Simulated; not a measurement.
## Geometry relaxation, with input and output: LaZrSn (part 1 of 3)

LaZrSn (P-62m, 9 atoms in the cell), computed with DFT with PBEsol, PAW plane waves, no spin polarisation.

The structure is a generated one, with these elements put on the sites of a known structure type; it need not be a known phase. Figures and captions count atoms from 1; the log counts them from 0 in places.

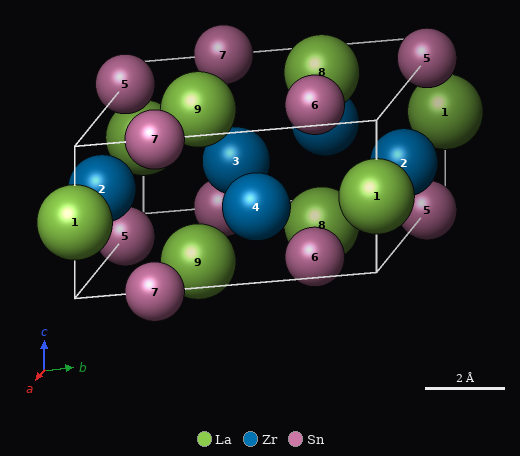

Fig. 1: The starting structure (spheres-only view of the cell of the calculation, seen slightly off an axis; atoms are numbered from 1 in the order of the input).

Results in brief

| quantity | value |
| --- | --- |
| outcome | converged |
| space group (tolerance 0.01 Å) | P-62m (189) |
| electrons treated | 111 |
| free energy | −48719.5167 eV |
| Fermi energy | 13.299 eV |
| pressure | 0.01 GPa |
| final volume | 235.46 Å³ |
| electronic character | metal |
| largest force (length of the vector) at the end | under 0.001 eV/Å |
| final cell | a = 9.211 Å, b = 9.211 Å, c = 3.204 Å, α = 90.00°, β = 90.00°, γ = 120.00° |
| hardware | 2 threads of Arm Neoverse V2, 24 GiB of memory available, shared host |
| wall time | 6.8 min (CPU time 14 min) |
| peak memory | 0.73 GiB |

Remarks

Notes on the run: the structure was made exactly symmetric.

Input file
```yaml
crystal:
  lattice:
    - [8.032612, 0.0, 0.0]
    - [-4.016306, 6.956451, 0.0]
    - [0.0, 0.0, 4.017404]
  atoms:
    - { symbol: La, position: [0.0, 0.0, 0.5] }
    - { symbol: Zr, position: [0.602, 0.0, 0.5] }
    - { symbol: Zr, position: [0.398, 0.398, 0.5] }
    - { symbol: Zr, position: [0.0, 0.602, 0.5] }
    - { symbol: Sn, position: [0.265, 0.0, 0.0] }
    - { symbol: Sn, position: [0.735, 0.735, 0.0] }
    - { symbol: Sn, position: [0.0, 0.265, 0.0] }
    - { symbol: La, position: [0.3333, 0.6667, 0.0] }
    - { symbol: La, position: [0.6667, 0.3333, 0.0] }
  symmetry: { tolerance: 0.0003 }
kpoints:
  mp_grid: { grid: [5, 5, 8], shift: [0, 0, 0] }
magnetization:
  spin_polarized: false
scf:
  occupations: { method: fermi_dirac, width: 0.0896 }
  lower_state_search: "off"
hamiltonian:
  pseudopotentials: { kind: paw }
  xc: pbesol
basis:
  ecutwfc: 420
  fft_grid_basis: typed
relax:
  max_steps: 60
  cell: { p_target: 0.0 }
  f_tol: 0.03
output:
  forces: true
  stress: true
  eigenvalues: true
  bader: true
  populations: true
  elf: true
  write_potential: true
  volumetric_format: npy
  dos:
    e_range: [-12, 8]
    de: 0.05
    projected: { site_lists: { La: [La], Sn: [Sn], Zr: [Zr] } }
  write_density: true
checkpoint:
  read: saved_state
```

Command:
```bash
dft run input.yaml --threads 2 --pin off --max-ram 3584MiB --backend cpu --events-out ev --progress --plain --runs-dir out
```

Log
```
Warning: the atoms were moved onto the symmetric positions of the space group found under crystal.symmetry.tolerance 3.0e-4 (fractional; no operation is sought that the atoms, as they stand in a round, miss by more than twice it, and no atom is moved by as much as it), and the run uses the moved positions. Before a round's move an operation carried an atom to 8.03e-4 Å from where it should land, the largest such distance. Atom 7 (counting from 0) moved farthest, by 4.64e-4 Å; the longest move in fractions of the cell, of whichever atom, is 0.15 of the tolerance, in 1 round. To run the atoms as typed, lower crystal.symmetry.tolerance until the operations that they miss are no longer found, or set crystal.symmetry.detect: false (a key that needs symmetry detection or time reversal refuses this as the deck is read). The positions used, in the order of the run's atom list: position: [0.0, 0.0, 0.5]; position: [0.602, 0.0, 0.5]; position: [0.398, 0.398, 0.5]; position: [0.0, 0.602, 0.5]; position: [0.265, 0.0, 0.0]; position: [0.735, 0.735, 0.0]; position: [0.0, 0.265, 0.0]; position: [0.3333333333333333, 0.6666666666666667, 0.0]; position: [0.6666666666666667, 0.3333333333333333, 0.0]; The lattice was moved too: crystal.lattice misses the space group found at crystal.symmetry.tolerance 3.0e-4 in a digit that the deck types, which is why this is a warning: making the lattice exact moves one of its numbers by a whole unit of that number's last typed decimal, or more. The operation that it misses by the most changes a squared length by the fraction 1.23e-6. The run uses the lattice that is a stretch of the typed one, with no rotation, onto the one that keeps every operation to a double's rounding (on a very oblique basis the stretch itself rounds by more); the deck's lattice vector that moved farthest moved by 2.86e-6 Å. To run the lattice as typed, set crystal.symmetry.tolerance under 1.23e-6, the least fraction by which an operation that the lattice misses changes a squared length (the same key also sets how far an atom may lie from its image, so lowering it can lose operations that the atoms keep only within it), or set crystal.symmetry.detect: false, as for the atoms. crystal.lattice made exact, in Å and degrees: [[8.03261485745495, 0.0, 0.0], [-4.016307428727475, 6.956448525372305, 0.0], [0.0, 0.0, 4.017404]]. Pasted over the deck's crystal.lattice, beside positions in fractional coordinates, it runs the same cell (given as lengths and angles, that cell in the form's own orientation, a rigid turn of the misfit's size from the one run here, for which a checkpoint.post_process_only pass over this run's state can be refused: where this run relaxes nothing, give such a pass this deck's own crystal.lattice, as typed; behind a relaxation, as crystal.lattice, the state's own cell, identity.cell in its checkpoint.json), and a matrix so pasted ends this notice, except on a very skew basis of the lattice, where the rounding of the pasted numbers themselves can read as a misfit: the cell is then moved again, and that move is told again. The lattice as run is in this notice's lattice.as_run_ang field (Run.prep()["deck_notices"] in Python, the deck_notice line of an events file, deck_notices of dft run --dry-run=json, or deck_notices in record.json in the deck's checkpoint.write directory).
Warning: checkpoint.read: basis.xc_grid differs: saved 1, current 2 (points along each axis for each point of the dense box; where the key is left out runs that use forces, runs that use the stress, dielectric runs by a finite field, finite-displacement phonons, runs of phonons.displacement_patterns under a GGA or a meta-GGA, phonons by method: dfpt, dielectric runs by the response, runs on support functions, runs on PAW files under a meta-GGA or a hybrid on one, runs at kind: all_electron or under a hybrid on a GGA, runs under a text's formulas of a gradient, and runs on PAW files that evaluate rPW86 or Becke's exchange or LYP's correlation can take a finer level, which can go by the root key accuracy; a number is taken as typed: the saved number, typed, holds this deck to the state's level, where the deck is accepted there); the SCF iterates at this deck's level from the saved density; a trajectory continued from that state goes on on another energy surface; basis.xc_grid: 1, typed and accepted, keeps it on the saved one
La: projections on atomic orbitals take those of the free atom [Kr 4d10] 4f0 5s2 5p6 5d1 6s2, of charge +0.00 (hamiltonian.pseudopotentials.projection_atoms); the dataset's partial waves leave at most 1.9e-5 of an orbital's norm unspanned inside its sphere
Engine: dft, aarch64-unknown-linux-gnu
Pseudopotentials: kind: paw
Pseudopotential: La, paw, valence charge 11, recommended cutoff 420 eV (normal), La.paw
Pseudopotential: Zr, paw, valence charge 12, recommended cutoff 420 eV (normal), Zr.paw
Pseudopotential: Sn, paw, valence charge 14, recommended cutoff 420 eV (normal), Sn.paw
Functional definition: PBEsol
  exchange = pbesol_x
  correlation = pbesol_c
Crystal: 9 atoms, lattice volume = 224.486 Å³
Basis set: ecut = 420 eV, 4339 PW (Γ), exchange–correlation on 108×108×54 points (8 copies of the dense FFT grid, shifted against one another)
Bands: 67, of which v1, the nominal top of the filled ones, is band 56 counted from 1 (55 counted from 0)
Symmetry: 12 space group operations
Space group: P-62m (ITA 189), of the structure as read, at distance tolerance 1.8e-3 Å
k-points: 25 of 200 (time reversal used)
Non-local potential: La, projectors of the file, l = 0: 3, l = 1: 2, l = 2: 2, l = 3: 3
Non-local potential: Zr, projectors of the file, l = 0: 3, l = 1: 2, l = 2: 2, l = 3: 2
Non-local potential: Sn, projectors of the file, l = 0: 2, l = 1: 2, l = 2: 2, l = 3: 2
PAW form: soft (Blöchl's): semilocal exchange-correlation on the pseudo side does not see the compensation charge
PAW frozen core: La, regenerated for the run's functional, and the local potential with it (the file was generated under x = pbe(κ = 0.804, μ = 0.2195149727645171), c = pbe(β = 0.06672455060314922))
PAW frozen core: Zr, regenerated for the run's functional, and the local potential with it (the file was generated under x = pbe(κ = 0.804, μ = 0.2195149727645171), c = pbe(β = 0.06672455060314922))
PAW frozen core: Sn, regenerated for the run's functional, and the local potential with it (the file was generated under x = pbe(κ = 0.804, μ = 0.2195149727645171), c = pbe(β = 0.06672455060314922))
PAW one-centre angular grid: La, 590 points (default); XC on 64 Gauss nodes
PAW one-centre angular grid: Zr, 590 points (default); XC on 64 Gauss nodes
PAW one-centre angular grid: Sn, 590 points (default); XC on 64 Gauss nodes
Initial density: read from a saved state, or passed on in memory by an earlier SCF of this step, an earlier step, the calling program or the single point that the run made first
Initial wavefunctions: pseudopotential atomic-orbital guess
Functional: x = pbesol(κ = 0.804, μ = 0.12345679012345678), c = pbesol(β = 0.046)
iter 1 solved again at ethr=9.13e-6 eV; its pass at ethr=3.10e-3 eV (dr2=1.01e-2 eV) is discarded
SCF iter   1: F=—  HF=-48716.865682 eV  |F-HF|=—  |Δ(HF+E_count)|=         —  Δρ=1.28e-3  dr2=8.43e-3  ethr=9.13e-6  ⟨swp⟩=2.4  Hψ=10438  notcnv=0
preconditioner: auto → Kerker (q_TF=auto, 2.426 Å⁻¹)  [metal: Δε(μ)=0.005 eV  Ē_g=13.496 eV  σ=0.090 eV  W_gap=0.01  n_scr=68 (ndim 8)  ℏωp=22.3 eV  f_vac=0.000  D(μ)=11.13/eV (n_scr^D=98)]
SCF iter   2: F=—  HF=-48716.864483 eV  |F-HF|=—  |Δ(HF+E_count)|=   1.20e-3  Δρ=7.46e-4  dr2=3.12e-3  ethr=7.60e-6  ⟨swp⟩=1.1  Hψ=1680  notcnv=0
SCF iter   3: F=—  HF=-48716.863936 eV  |F-HF|=—  |Δ(HF+E_count)|=   5.47e-4  Δρ=1.72e-4  dr2=1.33e-4  ethr=2.81e-6  ⟨swp⟩=2.0  Hψ=2809  notcnv=0
SCF iter   4: F=—  HF=-48716.863923 eV  |F-HF|=—  |Δ(HF+E_count)|=   1.27e-5  Δρ=6.39e-5  dr2=2.64e-5  ethr=1.20e-7  ⟨swp⟩=2.0  Hψ=2179  notcnv=0
SCF iter   5: F=—  HF=-48716.864121 eV  |F-HF|=—  |Δ(HF+E_count)|=   1.98e-4  Δρ=2.47e-5  dr2=4.21e-6  ethr=2.38e-8  ⟨swp⟩=2.0  Hψ=2041  notcnv=0
SCF iter   6: F=—  HF=-48716.864120 eV  |F-HF|=—  |Δ(HF+E_count)|=   8.60e-7  Δρ=6.87e-6  dr2=3.10e-7  ethr=3.80e-9  ⟨swp⟩=2.0  Hψ=2635  notcnv=0
SCF iter   7: F=-48716.864120 eV  HF=-48716.864120 eV  |F-HF|=5.46e-9  |Δ(HF+E_count)|=   6.96e-8  Δρ=1.03e-6  dr2=6.97e-9  ethr=9.01e-11  ⟨swp⟩=12.3  Hψ=13043  notcnv=0
SCF 1 converged in 7 iterations: F = -48716.864120 eV  dr2 = 6.97e-9
  greatest PAW one-centre occupation: 0.997 electrons in one spin orbital (limit 2), on the Zr atom at site 1 (counted from 0), in its partial waves of l = 0
relax step   1: F+E_penalty+E_count = -48716.86411987 eV  Δ(F+E_penalty+E_count) = +0.000e0 eV  max|allowed force component| = 1.359e0 eV/Å  Δτ_max = 0.0000 Å  P = +7.460 GPa  Ω = 224.486 Å³  (7 SCF iters, dr2 threshold 1.00e-7 eV, accepted)
Crystal: 9 atoms, lattice volume = 250.999 Å³
Basis set: ecut = 420 eV, 4915 PW (Γ), exchange–correlation on 108×108×54 points (8 copies of the dense FFT grid, shifted against one another)
Initial density: handed on by an earlier stage of this run
Initial wavefunctions: those handed on with the density
iter 1 solved again at ethr=5.43e-4 eV; its pass at ethr=3.10e-3 eV (dr2=6.03e-1 eV) is discarded
SCF iter   1: F=—  HF=-48718.065079 eV  |F-HF|=—  |Δ(HF+E_count)|=         —  Δρ=1.23e-2  dr2=6.17e-1  ethr=5.43e-4  ⟨swp⟩=1.1  Hψ=10594  notcnv=0
preconditioner: auto → Kerker (q_TF=auto, 2.381 Å⁻¹)  [metal: Δε(μ)=0.009 eV  Ē_g=8.292 eV  σ=0.090 eV  W_gap=0.03  n_scr=68 (ndim 8)  ℏωp=16.7 eV  f_vac=0.000  D(μ)=12.57/eV (n_scr^D=116)]
SCF iter   2: F=—  HF=-48717.923436 eV  |F-HF|=—  |Δ(HF+E_count)|=   1.42e-1  Δρ=7.17e-3  dr2=2.17e-1  ethr=5.43e-4  ⟨swp⟩=3.9  Hψ=2050  notcnv=0
SCF iter   3: F=—  HF=-48717.858600 eV  |F-HF|=—  |Δ(HF+E_count)|=   6.48e-2  Δρ=8.74e-4  dr2=2.79e-3  ethr=1.96e-4  ⟨swp⟩=3.8  Hψ=3130  notcnv=0
SCF iter   4: F=—  HF=-48717.858096 eV  |F-HF|=—  |Δ(HF+E_count)|=   5.04e-4  Δρ=3.22e-4  dr2=4.20e-4  ethr=2.51e-6  ⟨swp⟩=2.6  Hψ=3339  notcnv=0
SCF iter   5: F=—  HF=-48717.858229 eV  |F-HF|=—  |Δ(HF+E_count)|=   1.33e-4  Δρ=8.98e-5  dr2=4.81e-5  ethr=3.79e-7  ⟨swp⟩=2.2  Hψ=2369  notcnv=0
SCF iter   6: F=—  HF=-48717.858226 eV  |F-HF|=—  |Δ(HF+E_count)|=   3.01e-6  Δρ=3.12e-5  dr2=3.14e-6  ethr=4.34e-8  ⟨swp⟩=2.3  Hψ=2264  notcnv=0
SCF iter   7: F=-48717.858226 eV  HF=-48717.858226 eV  |F-HF|=1.28e-7  |Δ(HF+E_count)|=   2.43e-7  Δρ=8.05e-6  dr2=2.75e-7  ethr=8.11e-10  ⟨swp⟩=15.2  Hψ=17366  notcnv=0
SCF 2 converged in 7 iterations: F = -48717.858226 eV  dr2 = 2.75e-7
[... from here on the iterations of each SCF are left out, up to the last one ...]
  Residual-converged pass: ⟨swp⟩=1.0  Hψ=1776  notcnv=0  max |occ|·‖R‖ = 7.0e-9 eV (tolerance 1.0e-8 eV)  dr2=2.75e-7  dr2_onsite=4.96e-8  max |Δocc| = 7.4e-11
relax step   2: F+E_penalty+E_count = -48717.85822567 eV  Δ(F+E_penalty+E_count) = -9.941e-1 eV  max|allowed force component| = 2.386e-1 eV/Å  Δτ_max = 0.1949 Å  P = -0.429 GPa  Ω = 250.999 Å³  energy of the carried Pulay correction = -3.318e-3 eV  (7 SCF iters, dr2 threshold 9.00e-7 eV, accepted)
Crystal: 9 atoms, lattice volume = 248.197 Å³
Basis set: ecut = 420 eV, 4891 PW (Γ), exchange–correlation on 108×108×54 points (8 copies of the dense FFT grid, shifted against one another)
preconditioner: auto → Kerker (q_TF=auto, 2.386 Å⁻¹)  [metal: Δε(μ)=0.024 eV  Ē_g=13.306 eV  σ=0.090 eV  W_gap=0.07  n_scr=68 (ndim 8)  ℏωp=21.2 eV  f_vac=0.000  D(μ)=13.31/eV (n_scr^D=128)]
SCF 3 converged in 6 iterations: F = -48718.127861 eV  dr2 = 3.75e-7
relax step   3: F+E_penalty+E_count = -48718.12786129 eV  Δ(F+E_penalty+E_count) = -2.696e-1 eV  max|allowed force component| = 1.538e-1 eV/Å  Δτ_max = 0.0303 Å  P = -0.169 GPa  Ω = 248.197 Å³  energy of the carried Pulay correction = -2.985e-3 eV  (6 SCF iters, dr2 threshold 9.00e-7 eV, accepted)
Crystal: 9 atoms, lattice volume = 244.212 Å³
Basis set: ecut = 420 eV, 4747 PW (Γ), exchange–correlation on 108×108×54 points (8 copies of the dense FFT grid, shifted against one another)
preconditioner: auto → Kerker (q_TF=auto, 2.392 Å⁻¹)  [metal: Δε(μ)=0.007 eV  Ē_g=13.287 eV  σ=0.090 eV  W_gap=0.02  n_scr=68 (ndim 8)  ℏωp=21.4 eV  f_vac=0.000  D(μ)=13.92/eV (n_scr^D=128)]
SCF 4 converged in 7 iterations: F = -48718.410085 eV  dr2 = 1.05e-7
relax step   4: F+E_penalty+E_count = -48718.41008535 eV  Δ(F+E_penalty+E_count) = -2.822e-1 eV  max|allowed force component| = 2.603e-1 eV/Å  Δτ_max = 0.0464 Å  P = +0.095 GPa  Ω = 244.212 Å³  energy of the carried Pulay correction = -2.505e-3 eV  (7 SCF iters, dr2 threshold 9.00e-7 eV, accepted)
Crystal: 9 atoms, lattice volume = 239.834 Å³
Basis set: ecut = 420 eV, 4625 PW (Γ), exchange–correlation on 108×108×54 points (8 copies of the dense FFT grid, shifted against one another)
preconditioner: auto → Kerker (q_TF=auto, 2.400 Å⁻¹)  [metal: Δε(μ)=0.023 eV  Ē_g=13.313 eV  σ=0.090 eV  W_gap=0.06  n_scr=56 (ndim 8)  ℏωp=21.6 eV  f_vac=0.000  D(μ)=12.15/eV (n_scr^D=116)]
SCF 5 converged in 7 iterations: F = -48718.906084 eV  dr2 = 3.33e-7
  Residual-converged pass: ⟨swp⟩=1.1  Hψ=1777  notcnv=0  max |occ|·‖R‖ = 7.1e-9 eV (tolerance 1.0e-8 eV)  dr2=3.33e-7  dr2_onsite=2.22e-8  max |Δocc| = 5.3e-11
relax step   5: F+E_penalty+E_count = -48718.90608397 eV  Δ(F+E_penalty+E_count) = -4.960e-1 eV  max|allowed force component| = 3.154e-1 eV/Å  Δτ_max = 0.0716 Å  P = +0.245 GPa  Ω = 239.834 Å³  energy of the carried Pulay correction = -1.967e-3 eV  (7 SCF iters, dr2 threshold 9.00e-7 eV, accepted)
Crystal: 9 atoms, lattice volume = 234.790 Å³
Basis set: ecut = 420 eV, 4631 PW (Γ), exchange–correlation on 108×108×54 points (8 copies of the dense FFT grid, shifted against one another)
preconditioner: auto → Kerker (q_TF=auto, 2.408 Å⁻¹)  [metal: Δε(μ)=0.018 eV  Ē_g=13.412 eV  σ=0.090 eV  W_gap=0.05  n_scr=62 (ndim 8)  ℏωp=21.8 eV  f_vac=0.000  D(μ)=10.64/eV (n_scr^D=104)]
SCF 6 converged in 7 iterations: F = -48719.384402 eV  dr2 = 5.94e-7
  Residual-converged pass: ⟨swp⟩=1.0  Hψ=1775  notcnv=0  max |occ|·‖R‖ = 7.1e-9 eV (tolerance 1.0e-8 eV)  dr2=5.94e-7  dr2_onsite=1.89e-8  max |Δocc| = 1.2e-10
relax step   6: F+E_penalty+E_count = -48719.38440222 eV  Δ(F+E_penalty+E_count) = -4.783e-1 eV  max|allowed force component| = 1.753e-1 eV/Å  Δτ_max = 0.0650 Å  P = +0.616 GPa  Ω = 234.790 Å³  energy of the carried Pulay correction = -1.335e-3 eV  (7 SCF iters, dr2 threshold 9.00e-7 eV, accepted)
Crystal: 9 atoms, lattice volume = 241.389 Å³
Basis set: ecut = 420 eV, 4727 PW (Γ), exchange–correlation on 108×108×54 points (8 copies of the dense FFT grid, shifted against one another)
preconditioner: auto → Kerker (q_TF=auto, 2.397 Å⁻¹)  [metal: Δε(μ)=0.003 eV  Ē_g=13.508 eV  σ=0.090 eV  W_gap=0.01  n_scr=62 (ndim 8)  ℏωp=21.5 eV  f_vac=0.000  D(μ)=11.23/eV (n_scr^D=116)]
SCF 7 converged in 6 iterations: F = -48719.451513 eV  dr2 = 4.38e-7
  Residual-converged pass: ⟨swp⟩=1.1  Hψ=1778  notcnv=0  max |occ|·‖R‖ = 7.1e-9 eV (tolerance 1.0e-8 eV)  dr2=4.38e-7  dr2_onsite=3.65e-8  max |Δocc| = 8.8e-11
```
